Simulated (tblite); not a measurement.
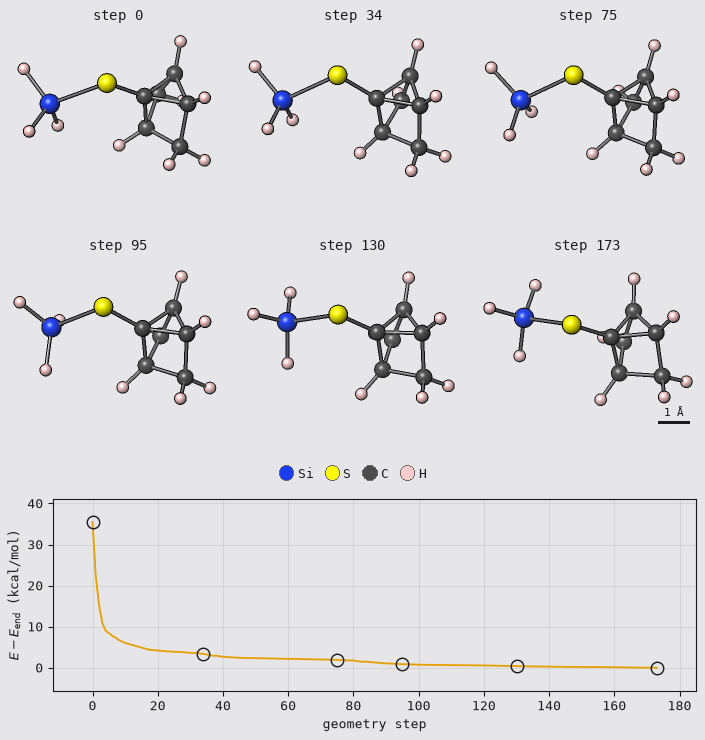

Frames of a relaxation of C$_{6}$H$_{9}$SSi (multiplicity 2), marked on the history of the run. The picture is a ball-and-stick view, seen at a tilt.

All numbers below come from GFN2-xTB geometry optimisation, gas phase in tblite. 

**Describe the path.**

After 173 geometry steps the energy has fallen by 35.4 kcal/mol. The atom that moves furthest after the best rigid fit is an H atom (2.33 Å). Largest moves by element: H 2.33 Å, Si 0.64 Å, C 0.64 Å, S 0.52 Å. Near-neighbour distances that change, for instance: C–C 1.461 → 1.548 Å, C–C 1.496 → 1.571 Å, C–S 1.686 → 1.758 Å, C–C 1.520 → 1.460 Å. Among the angles between lasting bonds that change: C–C–H 109.5° → 125.0°, C–C–C 117.3° → 103.3°, C–C–H 114.5° → 125.9°. Among other motions, torsion angles change about S–Si by about 60°, C–S by about 50°. The run took 2.5 s on 1 thread of Arm Neoverse N1 (shared host). From step 0 to 34: an H atom moves most (0.73 Å), energy −32.1 kcal/mol. From step 34 to 75: an H atom moves most (0.51 Å), energy −1.47 kcal/mol. From step 75 to 95: an H atom moves most (0.73 Å), energy −1.04 kcal/mol. From step 95 to 130: an H atom moves most (0.94 Å), energy −0.47 kcal/mol. From step 130 to 173: an H atom moves most (0.42 Å), energy −0.38 kcal/mol.
